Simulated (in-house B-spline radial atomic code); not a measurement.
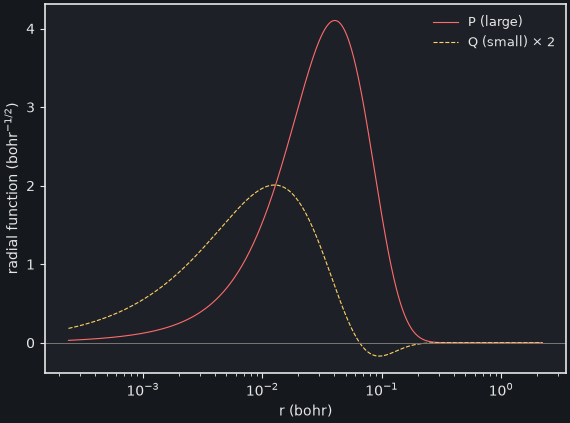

The Po⁷⁴⁺ ion; electrons: [He] 2s2 2p5 6f1 (open shells shared over both j by 2j + 1). Level of theory: Dirac-Hartree-Fock, average of configuration, Fermi nucleus, basis-set limit. Computed with an in-house B-spline radial code.

The plot shows the large and small radial components of the 2p1/2 spinor.

Q: What does the plot show?

Answer: The spinor has κ = 1: the large component has l = 1 and 0 radial nodes, the small one has l = 0. The small component carries 2.5 % of the norm; ⟨r⟩ = 0.0518 bohr and the eigenvalue is −23.62 keV.

Run time: the run behind this took 0.38 s on one thread (processor not recorded).
